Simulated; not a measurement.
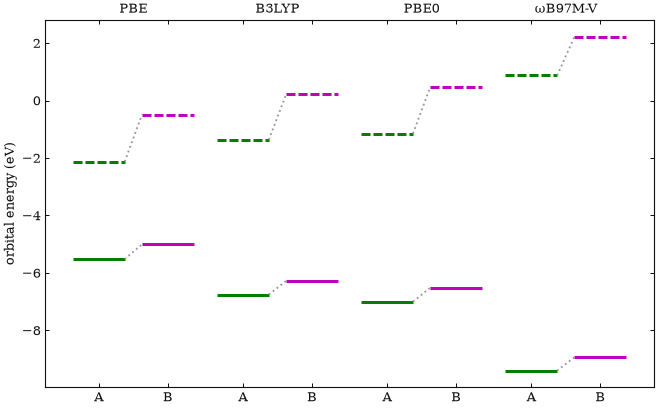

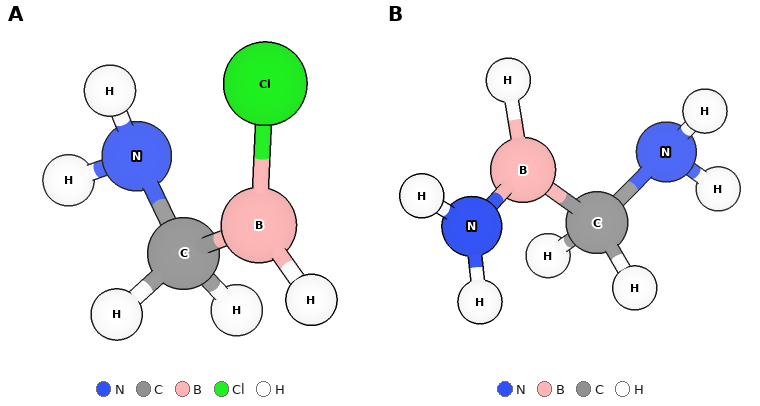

One change: A, CH₅BClN (SMILES NCBCl), becomes B, CH₇BN₂ (SMILES NBCN). Cl on B is replaced by NH₂. HOMO (solid) and LUMO (dashed) computed in def2-TZVPP at PBE0-D4/def2-TZVP geometries, both minima by their frequencies, gas phase. Empty levels above zero depend strongly on the basis.

> What does the change do to HOMO and LUMO?

PBE: the HOMO rises by 0.52 eV, the LUMO rises by 1.64 eV, and the separation goes from 3.39 to 4.51 eV. B3LYP: the HOMO rises by 0.47 eV, the LUMO rises by 1.58 eV, and the separation goes from 5.39 to 6.49 eV. PBE0: the HOMO rises by 0.49 eV, the LUMO rises by 1.62 eV, and the separation goes from 5.85 to 6.99 eV. ωB97M-V: the HOMO rises by 0.47 eV, the LUMO rises by 1.35 eV, and the separation goes from 10.27 to 11.15 eV.

> Do the functionals agree on the effect?

They agree on the direction for both levels; the HOMO shift lies between 0.47 and 0.52 eV and the LUMO shift between 1.35 and 1.64 eV, while the separations themselves differ by up to 6.9 eV between functionals.

Known limits of this run: one conformer of each flexible molecule.
